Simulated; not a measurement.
SnH2F (SMILES [F][SnH2]): the vertical energy of the quartet above the doublet, rung by rung

SnH2F has 4 atoms, charge 0, and is taken as a doublet. SMILES: `[F][SnH2]`. The coordinates come from a PBE0-D4/def2-TZVP relaxation.

```xyz
4

F    -1.5526   -0.1900    0.6407
Sn    0.0283   -0.2422   -0.4683
H     1.1841   -1.0544    0.5241
H     0.3957    1.4262   -0.7167
```

Each level gives the vertical energy of the quartet above the doublet (eV). The values are calculated.

| level | kind | program | value (eV) | CPU time (all runs) |
| --- | --- | --- | --- | --- |
| USVWN5/STO-3G | LDA | unnamed code | 7.35 | 3.4 s |
| UBLYP/STO-3G | GGA | unnamed code | 7.45 | 6 s |
| UPBE/STO-3G | GGA | unnamed code | 7.34 | 5.9 s |
| U-r2SCAN/STO-3G | meta-GGA | unnamed code | 7.43 | 17 s |
| UB3LYP/STO-3G | global hybrid | unnamed code | 7.49 | 6.1 s |
| UCAM-B3LYP/STO-3G | range-separated hybrid | unnamed code | 7.46 | 7.4 s |
| UB2PLYP/STO-3G | double hybrid | unnamed code | 7.37 | 7 s |
| RPA@PBE/STO-3G | RPA | unnamed code | 7.38 | 7.4 s |
| UBCCD(T)/STO-3G | coupled cluster or CI | unnamed code | 6.99 | 2.5 s |
| UCCSD/STO-3G | coupled cluster or CI | unnamed code | 6.93 | 2.5 s |

All-electron rows without a relativistic Hamiltonian named are non-relativistic. Spin-orbit coupling, which can split open shells on such heavy atoms by tenths of an eV, is left out. The values span 6.93 to 7.49 eV. All rows use very small basis sets, so even the best lies far from the true value. In the correlated wave-function rows the outer d shell of Sn is correlated, in sets not made for it. Times are those of the runs behind each value, whatever else they computed, on shared processors: orders of magnitude only.

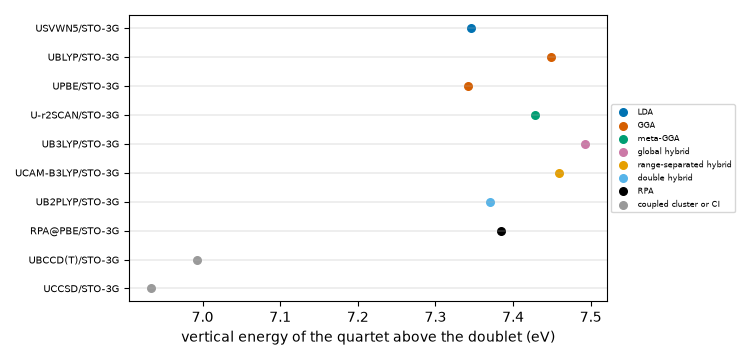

The values of the table, level by level.

Hardware used for the timed runs behind this: one thread of Arm Neoverse V2. The hosts were shared, and the program was a development build.
